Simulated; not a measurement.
# Settings and their price: SiC(111) slab, H on both faces (150 atoms)

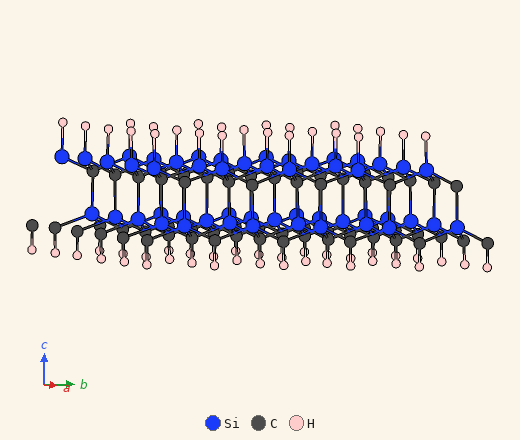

The cell (silicon blue, carbon dark grey, hydrogen pink). Some periodic images of atoms are drawn too.

The cell holds 150 atoms: 50 Si, 50 C and 50 H. Cell: a = 15.415 Å, b = 15.415 Å, c = 15.717 Å, α = 90.0°, β = 90.0°, γ = 60.0°. It derives from SiC (zinc-blende). Zinc-blende SiC (a = 4.36 Å), (111) slab of 4 atomic planes, 5 x 5 surface cells, H on the broken bonds of both faces, 10 Å of vacuum; displaced by a Gaussian of 0.02 Å. Regions: slab, 100 atoms (50 Si and 50 C); hydrogen, 50 atoms (50 H). Vacuum lies along c.

Geometry: as in the input.

Reference run: Kohn-Sham DFT, PBE+D4, PAW (set soft_2), plane waves, cutoff 420 eV, Γ point, fixed occupations.

- r.m.s. force component: 0.7187 eV/Å
- gap (highest filled to lowest empty level): 2.72 eV
- SCF cycles: 8
- time: 60 s on 4 threads of Arm Neoverse V1, shared host

Variants, in no order:
A. support functions medium, spacing 0.297 Å
B. support functions medium, spacing 0.343 Å
C. support functions low
D. support functions medium, spacing 0.263 Å

Q: Order the variants from the smallest to the largest r.m.s. change of the forces.

D, C, A, B.

| variant | Δ force, r.m.s. (meV/Å) | share of r.m.s. force (%) |
| --- | --- | --- |
| D. support functions medium, spacing 0.263 Å | 1.88 | 0.262 |
| C. support functions low | 3.27 | 0.455 |
| A. support functions medium, spacing 0.297 Å | 9.46 | 1.32 |
| B. support functions medium, spacing 0.343 Å | 18.8 | 2.61 |

The slab bears a dipole and has periodic images along its normal, so a spurious field crosses the vacuum.

[Hosts, paths, dates, database ids (printed as entryN), source tags and the programs' standing remarks are cut or masked in the printed files.]
